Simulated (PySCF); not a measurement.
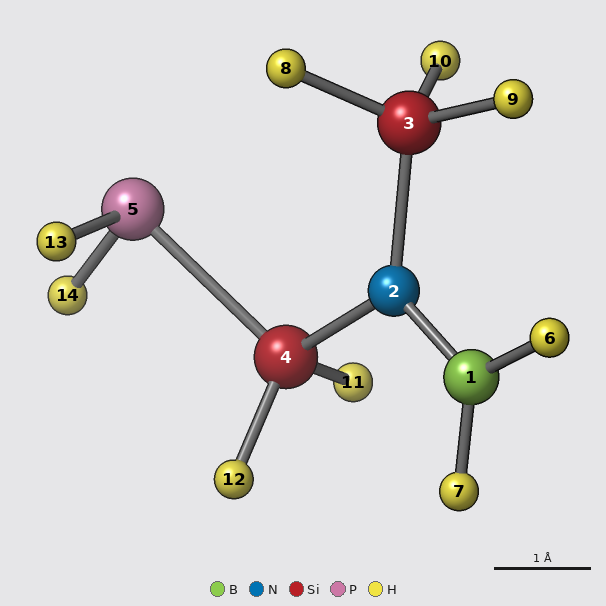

Atoms carry their numbers in the input. Computed geometry: PBE0-D3(BJ)/def2-SVP optimisation. No frequency run is at hand to confirm it as a minimum.

Give these bond angles: B1–N2–Si3, B1–N2–Si4, N2–B1–H6, N2–B1–H7, N2–Si3–H9, N2–Si4–P5, N2–Si4–H11, N2–Si4–H12, Si3–N2–Si4, Si4–P5–H13, Si4–P5–H14, P5–Si4–H12.

```csv
angle,degrees
B1–N2–Si3,121.1
B1–N2–Si4,117.2
N2–B1–H6,120.4
N2–B1–H7,119.4
N2–Si3–H9,108.2
N2–Si4–P5,108.4
N2–Si4–H11,110.4
N2–Si4–H12,109.0
Si3–N2–Si4,121.6
Si4–P5–H13,94.2
Si4–P5–H14,91.7
P5–Si4–H12,113.5
```

The PBE0-D3(BJ)/def2-SVP geometry optimisation behind this (14 atoms in its input) took 2.1 min on one thread of Arm Neoverse V1, with a peak memory of 0.5 GiB. The host was shared with other jobs, which can slow a run.
